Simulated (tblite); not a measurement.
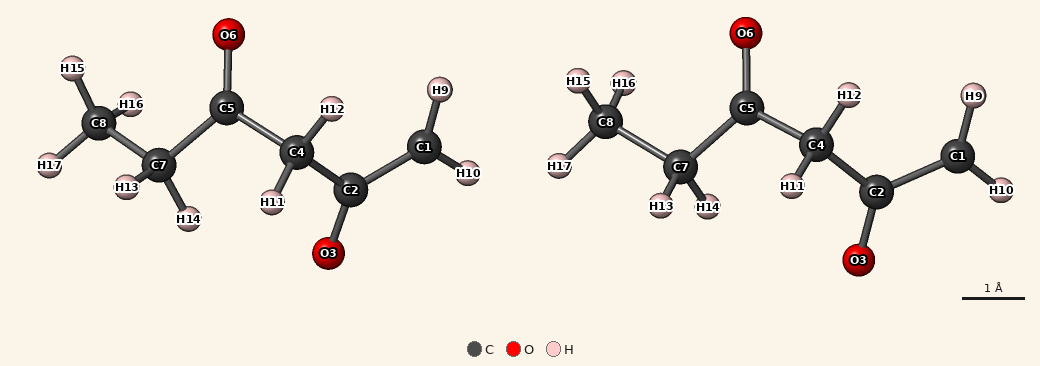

Two geometries of C6H9O2 (multiplicity 2), drawn at one scale. One is the start of a relaxation, the other its converged end. A ball-and-stick model, seen from a free direction.

All numbers below come from GFN2-xTB geometry optimisation, gas phase in tblite. 

Which geometry has the lower energy?

Answer. The left one is the relaxed one. Over 124 geometry steps the energy falls by 18.9 kJ/mol. The atom that moves furthest after the best rigid fit is H16 (0.59 Å). By element the largest moves are H 0.59 Å, C 0.32 Å, O 0.29 Å. Among the contacts that change: C1–C2 1.460 → 1.408 Å, C5–O6 1.231 → 1.202 Å, C2–C4 1.504 → 1.531 Å, C8–H16 1.107 → 1.087 Å. Bond angles that change, for instance: C2–C4–C5 111.9° → 105.7°, C1–C2–O3 118.7° → 124.1°, H11–C4–H12 107.1° → 111.2°. Among other motions, groups turn about C5–C7 by about 20°. The run took 0.76 s on 1 thread of Arm Neoverse V1, on a shared host.
